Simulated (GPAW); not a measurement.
# 1T-SrBr2 monolayer: work function by functional and basis

How far do functional and basis move the work function of 1T-SrBr2 monolayer? Where a layer proves gapped, the work function hangs on where the smearing puts the Fermi level, and the band edges take its place.

Program: GPAW 26.7.0. Level of theory: GPAW, PAW setups; layer in a repeated cell with vacuum, relaxation of atoms and in-plane cell, in the first sound run; inputs show where later runs differ. Results are calculated unless marked as measured.

## 1. The structure

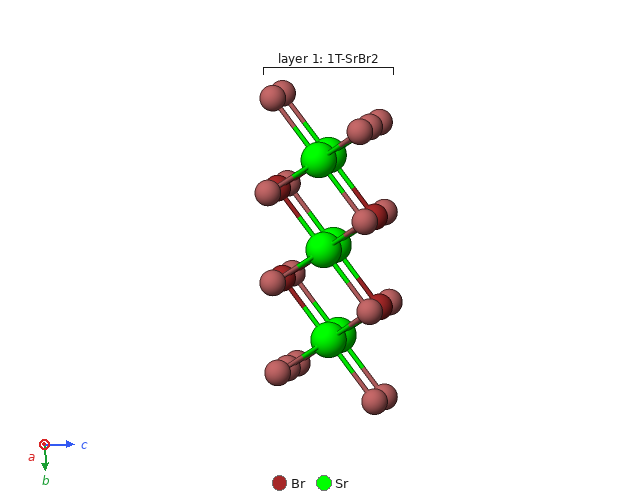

The cell as given, from the side, with the c axis across the page (bromine red, strontium green). 1×2×1 cells are drawn. Some periodic images of atoms are drawn too.

The cell holds 3 atoms: 2 Br and 1 Sr. Cell: a = 4.258 Å, b = 4.258 Å, c = 19.686 Å, α = 90.0°, β = 90.0°, γ = 120.0°. Vacuum lies along c.

## 2. Relaxation

Forces are removed first; all later runs use this geometry.

Input file run.py:

```python
import json
import numpy as np
from ase import Atoms
from ase.filters import FrechetCellFilter
from ase.optimize import BFGS
from gpaw import GPAW, PW

slab = Atoms(
    ['Br', 'Sr', 'Br'],
    positions=[
        [2.12913, 1.22926, 8.00000],
        [0.00000, 0.00000, 9.84282],
        [-0.00000, 2.45851, 11.68564]],
    cell=[[4.25826, 0.0, 0.0], [-2.12913, 3.68777, 0.0], [0.0, 0.0, 19.6856]],
    pbc=[True, True, True])

slab.calc = GPAW(mode=PW(600), xc='PBE', kpts={'size': (9, 9, 1), 'gamma': True},
                 occupations={'name': 'fermi-dirac', 'width': 0.05}, nbands='160%',
                 convergence={'density': 1e-05}, maxiter=200,
                 symmetry={'tolerance': 1e-3}, txt='slab.txt')
result = {}
# The in-plane cell is free; stress needs a cell that repeats along all three vectors
path = []
opt = BFGS(FrechetCellFilter(slab, mask=[1, 1, 0, 0, 0, 1]), maxstep=0.2)
opt.attach(lambda: path.append((slab.get_potential_energy(), slab.positions.tolist(), slab.get_forces().tolist())))
result['relaxed'] = bool(opt.run(fmax=0.02, steps=45))
result['path'] = path
result['cell'] = slab.cell.tolist()
print('in-plane lattice', slab.cell.cellpar().round(4)[[0, 1, 5]])
energy = slab.get_potential_energy()
fermi = slab.calc.get_fermi_level()
v = slab.calc.get_electrostatic_potential().mean((0, 1)) - fermi
n = slab.calc.get_pseudo_density().mean((0, 1))
L = slab.cell[2, 2]
z = np.arange(len(v)) * L / len(v)
low, high = slab.positions[:, 2].min(), slab.positions[:, 2].max()
below, above = np.interp([low - 5.8, high + 5.8], z, v)
slopes = [np.interp(x, z, np.gradient(v, z)) for x in (low - 5.8, high + 5.8)]
eps = np.array([[slab.calc.get_eigenvalues(k, s) for k in range(len(slab.calc.get_ibz_k_points()))]
                for s in range(slab.calc.get_number_of_spins())]) - fermi
top, bottom = eps[eps < 0].max(), eps[eps > 0].min()
dipole = slab.get_dipole_moment()[2]
print(f'energy {energy:.4f} eV, Fermi level {fermi:.4f} eV, dipole {dipole:.5f} e A')
print(f'potential 5.8 A off the faces, from the Fermi level: lower {below:.4f} eV, upper {above:.4f} eV')
print(f'slope of the potential there: lower {slopes[0]:.5f}, upper {slopes[1]:.5f} eV/A')
print(f'nearest levels on the mesh: {top:.4f} and {bottom:.4f} eV')
print('magnetic moment', round(slab.get_magnetic_moment(), 3))
result.update(energy=energy, fermi=fermi, dipole=dipole, below=below, above=above, slopes=slopes, edges=[top, bottom],
              z=z.tolist(), v=v.tolist(), n=n.tolist(), positions=slab.positions.tolist(),
              forces=slab.get_forces(apply_constraint=False).tolist(), moments=slab.get_magnetic_moments().tolist())
json.dump(result, open('result.json', 'w'))
```

Command:

```sh
> OMP_NUM_THREADS=1 OPENBLAS_NUM_THREADS=1 python run.py
```

Log:

```text
Step          Energy          fmax
BFGS:    0      -11.123189        0.442444
BFGS:    1      -11.132154        0.424343
BFGS:    2      -11.289326        0.259830
BFGS:    3      -11.295350        0.236606
BFGS:    4      -11.300054        0.200871
BFGS:    5      -11.308155        0.167543
BFGS:    6      -11.313069        0.076774
BFGS:    7      -11.314154        0.014213
in-plane lattice [  4.6207   4.6207 120.    ]
energy -11.3142 eV, Fermi level -2.5088 eV, dipole 0.00045 e A
potential 5.8 A off the faces, from the Fermi level: lower 4.9063 eV, upper 4.9051 eV
slope of the potential there: lower 0.00024, upper 0.00023 eV/A
nearest levels on the mesh: -2.5854 and 2.4186 eV
magnetic moment 0.0
```

The job ended after 6.3 min (1 thread of Arm Neoverse V1, shared host; peak memory 0.43 GiB).

This step gave:

* dipole along the normal: 4.47e-4 e·Å
* levels nearest the Fermi level on the mesh: -2.585, 2.419 eV from the Fermi level

Table of electrostatic potential energy of an electron (without an applied field's), less the Fermi level, planar mean by z:

| z (Å) | electrostatic potential energy of an electron (without an applied field's), less the Fermi level, planar mean (eV) |
| --- | --- |
| 0 | 4.91 |
| 1 | 4.91 |
| 2 | 4.91 |
| 3 | 4.91 |
| 4 | 4.91 |
| 5 | 4.91 |
| 6 | 4.88 |
| 7 | 4.33 |
| 8 | -4.69 |
| 9 | -2.84 |
| 10 | -9.02 |
| 11 | -4.83 |
| 12 | 0.275 |
| 13 | 4.69 |
| 14 | 4.89 |
| 15 | 4.90 |
| 16 | 4.90 |
| 17 | 4.91 |
| 18 | 4.91 |
| 19 | 4.91 |

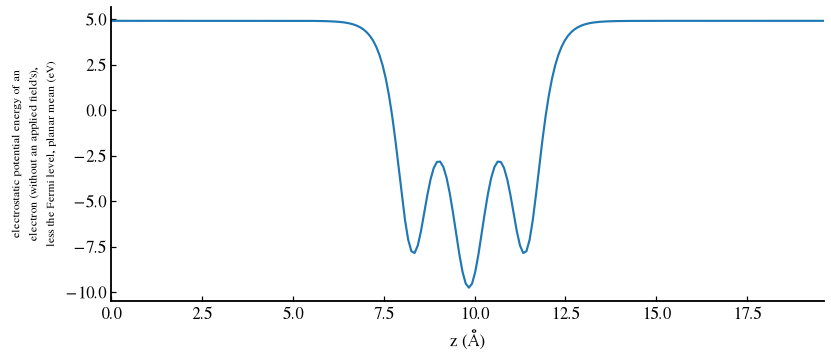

Electrostatic potential energy of an electron (without an applied field's), less the Fermi level, planar mean, plotted against z.

Pseudo valence density, planar mean against z:

| z (Å) | pseudo valence density, planar mean (e/Å³) |
| --- | --- |
| 4 | 2.6e-6 |
| 5 | 6.1e-5 |
| 6 | 0.00137 |
| 7 | 0.0314 |
| 8 | 0.223 |
| 9 | 0.245 |
| 10 | 0.407 |
| 11 | 0.251 |
| 12 | 0.181 |
| 13 | 0.0116 |
| 14 | 5.2e-4 |
| 15 | 2.3e-5 |

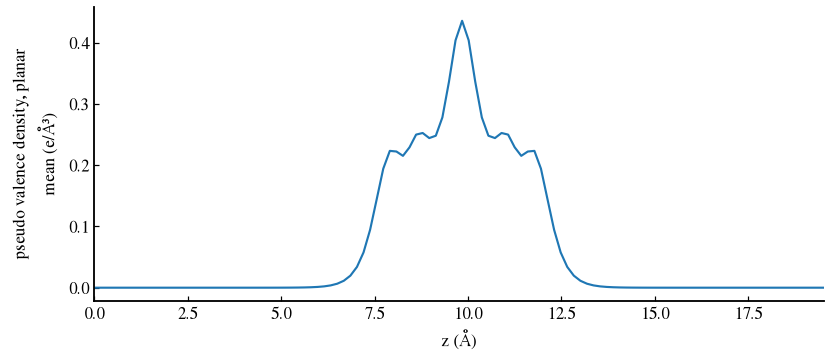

Pseudo valence density, planar mean against z.

The relaxation lowered the energy of the cell by 0.191 eV (energies extrapolated to zero smearing; the optimiser's log prints free energies). The largest force left on a free atom is 0.0057 eV/Å.

## 3. The slab's potential

With the geometry fixed, the planar mean of the potential gives the vacuum level on each side.

This step: GPAW, PAW setups; slab in vacuum (GPAW 26.7.0).

The cell differs from the one that the last finished run ended in (c 19.686 → 19.115 Å).

run.py, as its differences from that of step 2:

```diff
@@ -3,4 +3,2 @@
 from ase import Atoms
-from ase.filters import FrechetCellFilter
-from ase.optimize import BFGS
 from gpaw import GPAW, PW
@@ -10,21 +8,14 @@
     positions=[
-        [2.12913, 1.22926, 8.00000],
-        [0.00000, 0.00000, 9.84282],
-        [-0.00000, 2.45851, 11.68564]],
-    cell=[[4.25826, 0.0, 0.0], [-2.12913, 3.68777, 0.0], [0.0, 0.0, 19.6856]],
-    pbc=[True, True, True])
+        [2.31036, 1.33389, 8.00000],
+        [0.00000, 0.00000, 9.55736],
+        [-0.00000, 2.66777, 11.11472]],
+    cell=[[4.62072, -0.0, 0.0], [-2.31036, 4.00167, 0.0], [0.0, 0.0, 19.1147]],
+    pbc=[True, True, False])
 
-slab.calc = GPAW(mode=PW(600), xc='PBE', kpts={'size': (9, 9, 1), 'gamma': True},
+slab.calc = GPAW(mode=PW(400), xc='PBE', kpts={'size': (9, 9, 1), 'gamma': True},
                  occupations={'name': 'fermi-dirac', 'width': 0.05}, nbands='160%',
                  convergence={'density': 1e-05}, maxiter=200,
+                 poissonsolver={'dipolelayer': 'xy'},
                  symmetry={'tolerance': 1e-3}, txt='slab.txt')
 result = {}
-# The in-plane cell is free; stress needs a cell that repeats along all three vectors
-path = []
-opt = BFGS(FrechetCellFilter(slab, mask=[1, 1, 0, 0, 0, 1]), maxstep=0.2)
-opt.attach(lambda: path.append((slab.get_potential_energy(), slab.positions.tolist(), slab.get_forces().tolist())))
-result['relaxed'] = bool(opt.run(fmax=0.02, steps=45))
-result['path'] = path
-result['cell'] = slab.cell.tolist()
-print('in-plane lattice', slab.cell.cellpar().round(4)[[0, 1, 5]])
 energy = slab.get_potential_energy()
```

Log:

```text
energy -11.2914 eV, Fermi level -2.6235 eV, dipole 0.00021 e A
potential 5.8 A off the faces, from the Fermi level: lower 5.0932 eV, upper 5.0908 eV
slope of the potential there: lower 0.00001, upper -0.00001 eV/A
nearest levels on the mesh: -2.3991 and 2.6058 eV
magnetic moment 0.0
```

It took 31 s on 1 thread; peak memory 0.24 GiB.

Numbers from this step:

- dipole along the normal: 2.11e-4 e·Å
- levels nearest the Fermi level on the mesh: -2.399, 2.606 eV from the Fermi level
- upper work function: 5.091 eV
- lower work function: 5.093 eV
- upper ionisation energy: 7.490 eV

Table of electrostatic potential energy of an electron (without an applied field's), less the Fermi level, planar mean by z:

| z (Å) | electrostatic potential energy of an electron (without an applied field's), less the Fermi level, planar mean (eV) |
| --- | --- |
| 0 | 5.09 |
| 2 | 5.09 |
| 4 | 5.09 |
| 6 | 5.03 |
| 8 | -7.57 |
| 10 | -5.40 |
| 12 | 3.11 |
| 14 | 5.09 |
| 16 | 5.09 |
| 18 | 5.09 |

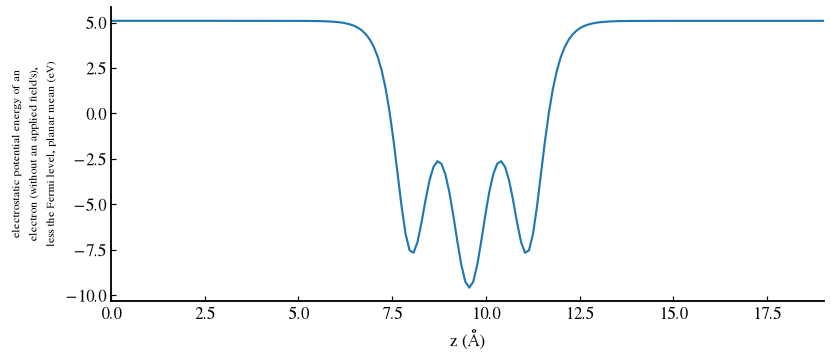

Electrostatic potential energy of an electron (without an applied field's), less the Fermi level, planar mean, plotted against z.

The pseudo valence density, planar mean by z:

| z (Å) | pseudo valence density, planar mean (e/Å³) |
| --- | --- |
| 4 | 6.2e-6 |
| 6 | 0.00343 |
| 8 | 0.220 |
| 10 | 0.305 |
| 12 | 0.102 |
| 14 | 2.1e-4 |
| 16 | 0 |

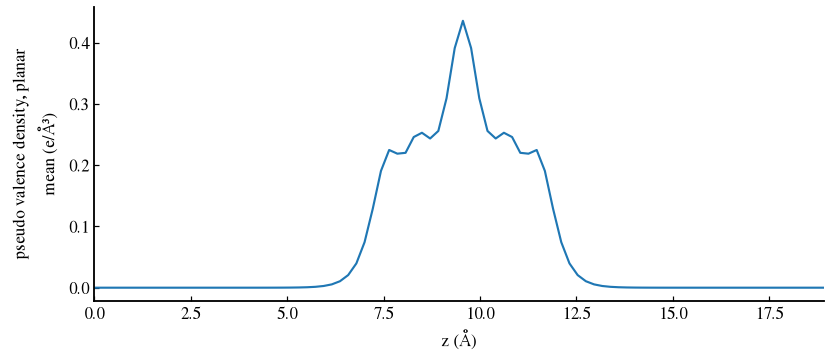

Pseudo valence density, planar mean, plotted against z.

The layer is gapped, so the Fermi level lies somewhere inside the gap, set by smearing and numerics, and these work functions are no property of the material; the band edges below the vacuum level are. The potential is flat to 6.4e-6 eV/Å where it is read, so the vacuum is wide enough.

## 4. Self-consistent run: xc = "LDA"

The same geometry under LDA, to see how far the functional moves the levels against the vacuum.

run.py, as its differences from that of step 3:

```diff
@@ -14,3 +14,3 @@
 
-slab.calc = GPAW(mode=PW(400), xc='PBE', kpts={'size': (9, 9, 1), 'gamma': True},
+slab.calc = GPAW(mode=PW(400), xc='LDA', kpts={'size': (9, 9, 1), 'gamma': True},
                  occupations={'name': 'fermi-dirac', 'width': 0.05}, nbands='160%',
```

Log:

```text
energy -12.2953 eV, Fermi level -2.8955 eV, dipole 0.00021 e A
potential 5.8 A off the faces, from the Fermi level: lower 5.3460 eV, upper 5.3437 eV
slope of the potential there: lower 0.00001, upper -0.00001 eV/A
nearest levels on the mesh: -2.3382 and 2.3694 eV
magnetic moment 0.0
```

Wall time 30 s (1 thread); peak memory 0.22 GiB.

This step gave:

| Quantity | Value |
| --- | --- |
| dipole along the normal | 2.10e-4 e·Å |
| levels nearest the Fermi level on the mesh | -2.338, 2.369 eV from the Fermi level |
| upper work function | 5.344 eV |
| lower work function | 5.346 eV |
| upper ionisation energy | 7.682 eV |

Electrostatic potential energy of an electron (without an applied field's), less the Fermi level, planar mean against z:

| z (Å) | electrostatic potential energy of an electron (without an applied field's), less the Fermi level, planar mean (eV) |
| --- | --- |
| 0 | 5.34 |
| 1 | 5.35 |
| 2 | 5.35 |
| 3 | 5.35 |
| 4 | 5.35 |
| 5 | 5.34 |
| 6 | 5.29 |
| 7 | 3.96 |
| 8 | -7.24 |
| 9 | -3.74 |
| 10 | -5.05 |
| 11 | -7.08 |
| 12 | 3.37 |
| 13 | 5.26 |
| 14 | 5.34 |
| 15 | 5.34 |
| 16 | 5.34 |
| 17 | 5.34 |
| 18 | 5.34 |
| 19 | 5.34 |

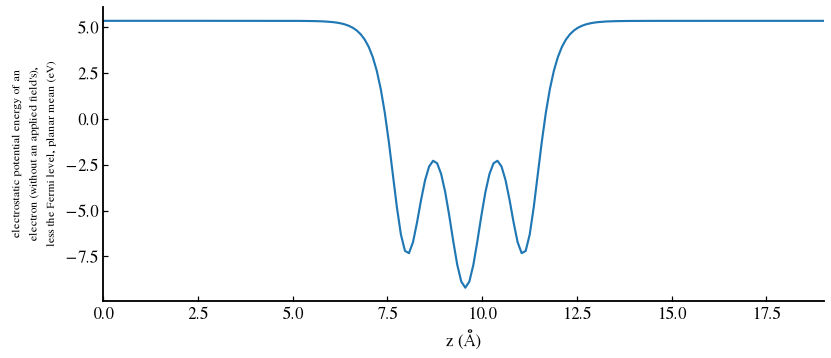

Electrostatic potential energy of an electron (without an applied field's), less the Fermi level, planar mean, plotted against z.

Table of pseudo valence density, planar mean by z:

| z (Å) | pseudo valence density, planar mean (e/Å³) |
| --- | --- |
| 4 | 5.5e-6 |
| 6 | 0.00342 |
| 8 | 0.221 |
| 10 | 0.305 |
| 12 | 0.101 |
| 14 | 2.0e-4 |
| 16 | 0 |

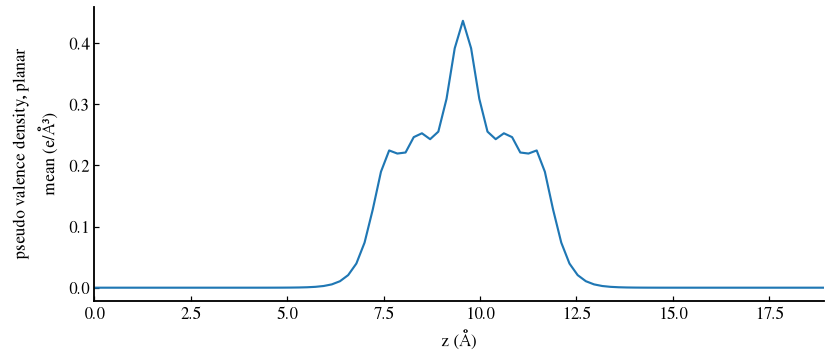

Pseudo valence density, planar mean, plotted against z.

Force by atom:

| atom | x (eV/Å) | y (eV/Å) | z (eV/Å) | size |
| --- | --- | --- | --- | --- |
| Br1 | 0.000 | 0.000 | 0.353 | 0.353 |
| Sr2 | 0.000 | 0.000 | 0.000 | 0.000 |
| Br3 | 0.000 | 0.000 | -0.353 | 0.353 |

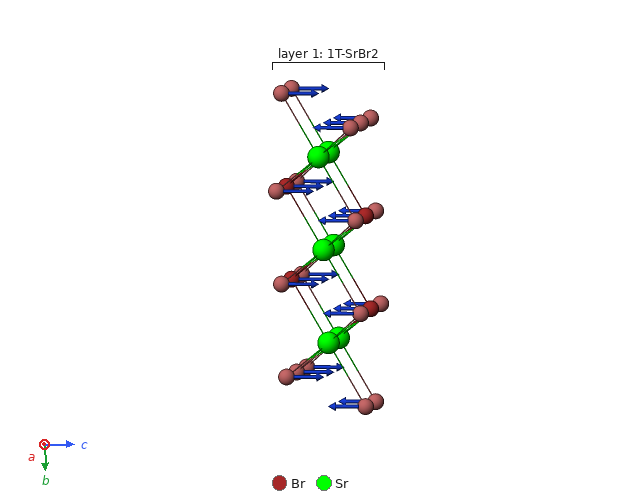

Force as arrows, the longest 0.353 eV/Å. 1×2×1 cells are drawn. Some periodic images of atoms are drawn too.

The highest filled level lies 2.34 eV under the Fermi level, so the ionisation energy from the upper face is 5.344 + 2.34 = 7.682 eV, against 7.490 eV in the base run.

## 5. Self-consistent run: xc = "RPBE"

The same geometry under RPBE, to see how far the functional moves the levels against the vacuum.

run.py, as its differences from that of step 4:

```diff
@@ -14,3 +14,3 @@
 
-slab.calc = GPAW(mode=PW(400), xc='LDA', kpts={'size': (9, 9, 1), 'gamma': True},
+slab.calc = GPAW(mode=PW(400), xc='RPBE', kpts={'size': (9, 9, 1), 'gamma': True},
                  occupations={'name': 'fermi-dirac', 'width': 0.05}, nbands='160%',
```

Log:

```text
energy -10.7528 eV, Fermi level -2.5057 eV, dipole 0.00021 e A
potential 5.8 A off the faces, from the Fermi level: lower 4.9881 eV, upper 4.9858 eV
slope of the potential there: lower 0.00001, upper -0.00001 eV/A
nearest levels on the mesh: -2.4430 and 2.7453 eV
magnetic moment 0.0
```

The job ended after 33 s (1 thread; peak memory 0.24 GiB).

This step gave:

| Item | Value |
| --- | --- |
| dipole along the normal | 2.11e-4 e·Å |
| levels nearest the Fermi level on the mesh | -2.443, 2.745 eV from the Fermi level |
| upper work function | 4.986 eV |
| lower work function | 4.988 eV |
| upper ionisation energy | 7.429 eV |

The highest filled level lies 2.44 eV under the Fermi level, so the ionisation energy from the upper face is 4.986 + 2.44 = 7.429 eV, against 7.490 eV in the base run.

## 6. Self-consistent run: xc = "vdW-DF2"

The same geometry under vdW-DF2, to see how far the functional moves the levels against the vacuum (the van der Waals functionals take revPBE setups).

run.py, as its differences from that of step 5:

```diff
@@ -14,3 +14,3 @@
 
-slab.calc = GPAW(mode=PW(400), xc='RPBE', kpts={'size': (9, 9, 1), 'gamma': True},
+slab.calc = GPAW(mode=PW(400), xc='vdW-DF2', kpts={'size': (9, 9, 1), 'gamma': True},
                  occupations={'name': 'fermi-dirac', 'width': 0.05}, nbands='160%',
```

Log:

```text
energy -222.7229 eV, Fermi level -2.6584 eV, dipole 0.00021 e A
potential 5.8 A off the faces, from the Fermi level: lower 5.1967 eV, upper 5.1943 eV
slope of the potential there: lower 0.00000, upper -0.00000 eV/A
nearest levels on the mesh: -2.6062 and 2.0465 eV
magnetic moment 0.0
```

Wall time 44 s (1 thread); peak memory 0.5 GiB.

Numbers from this step:

```
levels nearest the Fermi level on the mesh : -2.606, 2.046 eV from the Fermi level
upper work function                        : 5.194 eV
lower work function                        : 5.197 eV
upper ionisation energy                    : 7.800 eV
```

The highest filled level lies 2.61 eV under the Fermi level, so the ionisation energy from the upper face is 5.194 + 2.61 = 7.800 eV, against 7.490 eV in the base run.

## 7. OptPBE vdW: xc = "optPBE-vdW"

The same geometry under optPBE-vdW, to see how far the functional moves the levels against the vacuum (the van der Waals functionals take revPBE setups).

run.py, as its differences from that of step 6:

```diff
@@ -14,3 +14,3 @@
 
-slab.calc = GPAW(mode=PW(400), xc='vdW-DF2', kpts={'size': (9, 9, 1), 'gamma': True},
+slab.calc = GPAW(mode=PW(400), xc='optPBE-vdW', kpts={'size': (9, 9, 1), 'gamma': True},
                  occupations={'name': 'fermi-dirac', 'width': 0.05}, nbands='160%',
```

Log:

```text
energy -48.1002 eV, Fermi level -2.6515 eV, dipole 0.00021 e A
potential 5.8 A off the faces, from the Fermi level: lower 5.1594 eV, upper 5.1571 eV
slope of the potential there: lower 0.00001, upper -0.00001 eV/A
nearest levels on the mesh: -2.5248 and 2.3945 eV
magnetic moment 0.0
```

The job ended after 44 s (1 thread; peak memory 0.5 GiB).

This step gave:

- levels nearest the Fermi level on the mesh: -2.525, 2.394 eV from the Fermi level
- upper work function: 5.157 eV
- lower work function: 5.159 eV
- upper ionisation energy: 7.682 eV

Electrostatic potential energy of an electron (without an applied field's), less the Fermi level, planar mean against z:

| z (Å) | electrostatic potential energy of an electron (without an applied field's), less the Fermi level, planar mean (eV) |
| --- | --- |
| 0 | 5.16 |
| 1 | 5.16 |
| 2 | 5.16 |
| 3 | 5.16 |
| 4 | 5.16 |
| 5 | 5.16 |
| 6 | 5.09 |
| 7 | 3.71 |
| 8 | -7.62 |
| 9 | -4.20 |
| 10 | -5.51 |
| 11 | -7.47 |
| 12 | 3.11 |
| 13 | 5.06 |
| 14 | 5.15 |
| 15 | 5.16 |
| 16 | 5.16 |
| 17 | 5.16 |
| 18 | 5.16 |
| 19 | 5.16 |

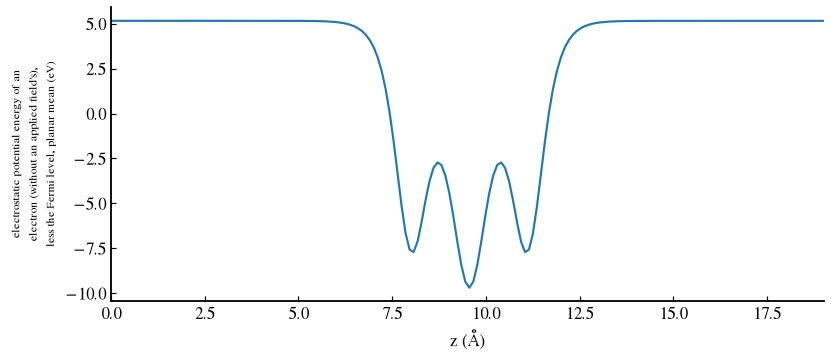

Electrostatic potential energy of an electron (without an applied field's), less the Fermi level, planar mean, plotted against z.

The highest filled level lies 2.52 eV under the Fermi level, so the ionisation energy from the upper face is 5.157 + 2.52 = 7.682 eV, against 7.490 eV in the base run.

(Continued in part 2 of 2.)

[Logs are printed without paths, hosts, clocks, repeated set-up lines and the standing remarks that a program may print on its own settings, such as how far it seeks lower states.]

[Hosts, paths, dates, database ids (printed as entryN), source tags and the programs' standing remarks are cut or masked in the printed files.]
